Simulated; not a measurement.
# Electronic density of states of amorphous (GeTe)₂₈(Sb₂Te₃)₃ by PBE and r²SCAN

Amorphous (GeTe)₂₈(Sb₂Te₃)₃. The cell has 71 atoms. It was melted and quenched with a machine-learned potential, then relaxed with PBE. The same atoms were then run with PBE and r²SCAN, each at the Γ point alone. Each curve has its zero at its own highest filled level.

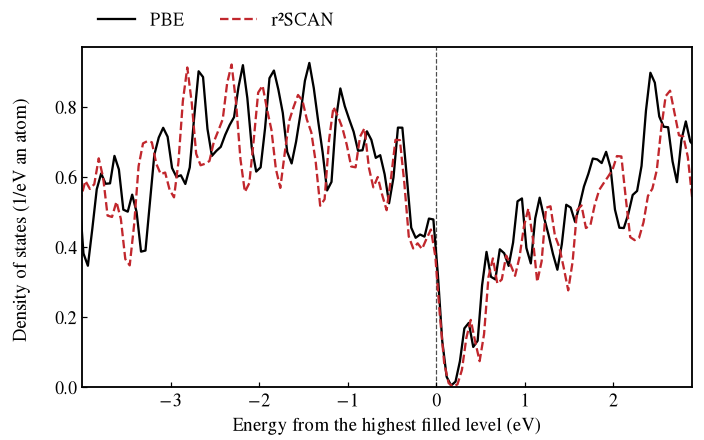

| functional | gap (eV) |
| --- | --- |
| PBE | 0.35 |
| r²SCAN | 0.39 |

From PBE to r²SCAN the gap grows by 0.04 eV, from 0.35 to 0.39 eV. Spin–orbit coupling is left out.

Unless a measurement is named, the values are calculated.

Wall times of the underlying runs (SCF and DOS, Ge28Sb6Te37, 71 atoms, k-mesh 1×1×1), all on 4 threads of Arm Neoverse V2, shared host:

| level | cutoff | wall time |
| --- | --- | --- |
| PBE+D3(BJ) | 420 eV | 37 s |
| r2SCAN+D3(BJ) | 500 eV | 87 s |
